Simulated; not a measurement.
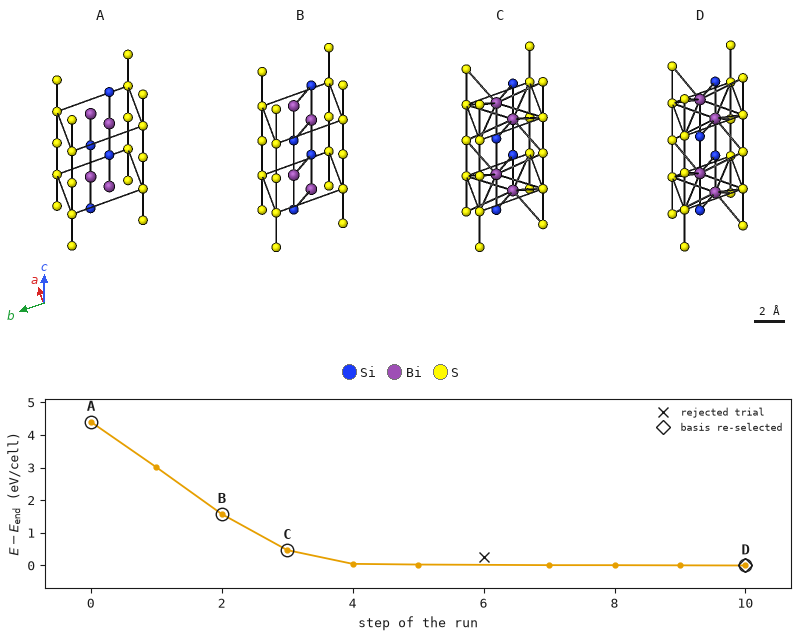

Frames of a relaxation of solid SiBiS (a generated structure, set up in P6_3/mmc) (coarse preliminary run), marked on the history of the run. A ball-and-stick model of the cell of the calculation, seen from a free direction.

Method: DFT PBE, scalar-relativistic, plane waves, PAW.

The input:
```yaml
crystal:
  lattice:
    - [6.24427959, 0.0, 0.0]
    - [-3.1221398, 5.40770475, 0.0]
    - [0.0, 0.0, 4.7678107]
  atoms:
    - { symbol: Si, position: [0.33333333, 0.66666667, 0.75] }
    - { symbol: Si, position: [0.66666667, 0.33333333, 0.25] }
    - { symbol: Bi, position: [0.33333333, 0.66666667, 0.25] }
    - { symbol: Bi, position: [0.66666667, 0.33333333, 0.75] }
    - { symbol: S, position: [0.0, 0.0, 0.0] }
    - { symbol: S, position: [0.0, 0.0, 0.5] }
basis:
  ecutwfc: 420
kpoints:
  mp_grid: { grid: [3, 3, 4] }
hamiltonian:
  xc: pbe
scf:
  occupations: { method: gaussian, width: 0.1 }
  lower_state_search: "off"
output:
  forces: true
  stress: true
  eigenvalues: true
relax:
  adjacent_minimum: "off"
  f_tol: 0.04
  max_steps: 70
  cell: { stress_tol: 0.4 }
```

Launched with:
```bash
dft run input.yaml --threads 1 --pin off --max-ram 2560MiB --backend cpu --events-out ev --progress --plain --runs-dir out
```

Q: What happens along the run?

A: Over 8 accepted moves (10 points after the start) the energy falls by 4.405 eV per cell of the calculation. All forces vanish by symmetry, so only the cell relaxes. Pressure: 6.18 GPa at the start and 0.23 GPa at the end. The line search rejected the trial step at point 6 of the run, counted from 0. The SCF was repeated once at an unchanged geometry on a basis and grid sized afresh for the cell, which shifted the energy by 4.6 meV per cell of the calculation at most. No atom moves by more than 0.005 Å relative to the cell. The volume changes by −20.6 %, with a = b 6.244 → 5.137 Å (−17.7 %), c 4.768 → 5.593 Å (+17.3 %). Near-neighbour distances that change, for instance: Si1–Bi4 3.605 → 2.966 Å, Bi3–S5 3.797 → 3.279 Å, Si1–Bi3 2.384 → 2.797 Å, S5–S6 2.384 → 2.797 Å. New near contacts form: Si1–Bi4 (3.61 → 2.97 Å), Si2–Bi3 (3.61 → 2.97 Å). The space group stays P6_3/mmc (No. 194). Energy changes below include the shifts from bases selected anew. From step 0 to 2: volume −3.0 %, energy −2.828 eV per cell of the calculation. From step 2 to 3: volume −7.2 %, energy −1.105 eV per cell of the calculation. From step 3 to 10: volume −11.8 %, energy −0.472 eV per cell of the calculation.

Timing: the PBE cell relaxation behind this (6 atoms in its input) took 37 s on one thread of Arm Neoverse V1, with a peak memory of 0.41 GiB. The host was shared, so the time is rough. The program was a development build.
